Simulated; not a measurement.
## Electronic structure of ClGeH$_{3}$O$_{2}$ in real space

Input file:

```
crystal:
  periodic: [false, false, false]
  atoms:
    - { symbol: Ge, position_ang: [0.0, 0.0, 0.0] }
    - { symbol: H, position_ang: [0.0, 0.0, 1.55] }
    - { symbol: O, position_ang: [1.6691, 0.0, -0.5894] }
    - { symbol: H, position_ang: [1.9855, -0.9521, -0.7061] }
    - { symbol: Cl, position_ang: [-1.0456, 1.8115, -0.7393] }
    - { symbol: O, position_ang: [-0.8337, -1.4443, -0.5894] }
    - { symbol: H, position_ang: [-1.2883, -1.91, 0.183] }
basis:
  gaussian: { orbitals: def2-SVP }
hamiltonian:
  xc: pbe0
relax:
  f_tol: 0.02
  max_steps: 40
output:
  orbitals: {}
```

Command:

```sh
dft run input.yaml --threads 1 --pin off --max-ram 2048MiB --backend cpu --events-out ev --progress --plain --runs-dir out
```

The fields are those of the run's last geometry, not of the input's.

Method: RKS PBE0/def2-SVP.

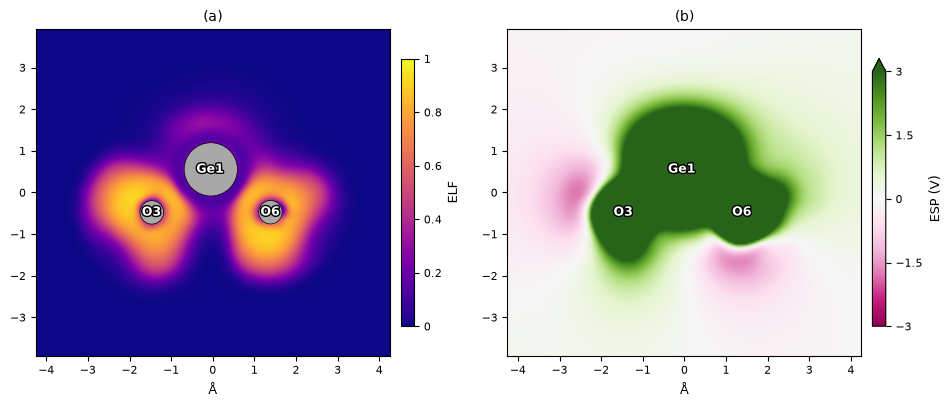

Figure 1. (a) ELF; (b) molecular electrostatic potential on the plane of atoms O3, Ge1 and O6. Grey discs cover the atomic cores in the ELF map.

### Describe what can be read from this map.

Atoms in the plane: Ge and O.
Ge–O (1.75 Å): the ELF peaks at about 0.85 in the valence shell of O, 0.6 Å from its nucleus, and is about 0.30 at the midpoint.
The ELF also peaks beside O6 and O3, away from the bonds: lone-pair regions.
In this plane, outside the dense part of the molecule, the potential is most negative (−1.8 V) near O3.

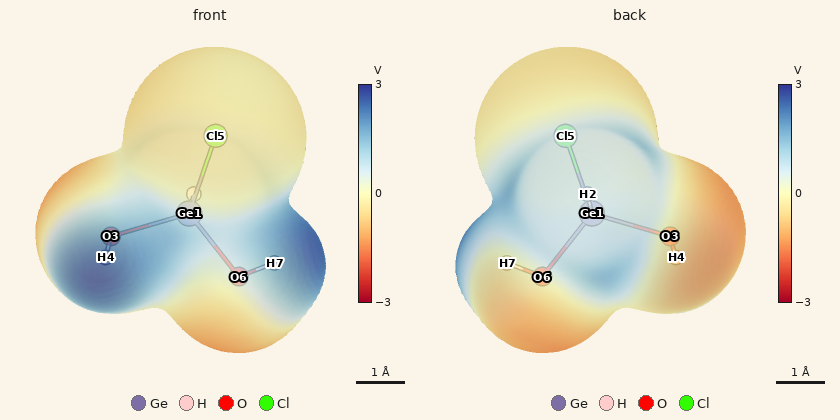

Figure 2. The electrostatic potential painted on the density surface at 0.002 e/bohr³, seen from the front and from behind; red is negative and blue positive.

### Which sites attract a positive test charge, and which a negative one?

A positive charge is drawn to the negative regions and a negative charge to the positive ones. The most negative region (about −1.4 V) lies over O3 and O6, the most positive (about +2.6 V) over H4 and H7.

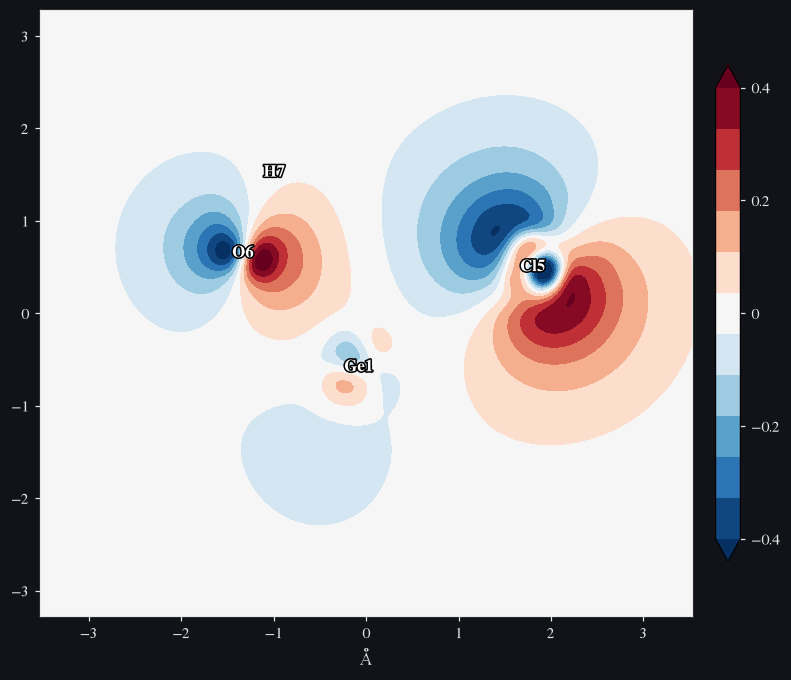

Figure 3. The HOMO−1 on the plane of atoms Cl5, Ge1 and O6 (values in Å⁻³ᐟ²; the overall sign is arbitrary).

### What is the character of this orbital?

It lies mainly on Cl5 (about 75 %), Ge1 (about 5 %) and O3 (about 5 %); largely a lone pair of Cl5. Its energy is −9.07 eV.

Run time: the PBE0/def2-SVP relaxation behind this (7 atoms in its input) needed 41 s (wall time) on one thread of Intel Xeon 6975P-C (Granite Rapids), with a peak memory of 0.22 GiB. The host was shared, and the program was a development build.
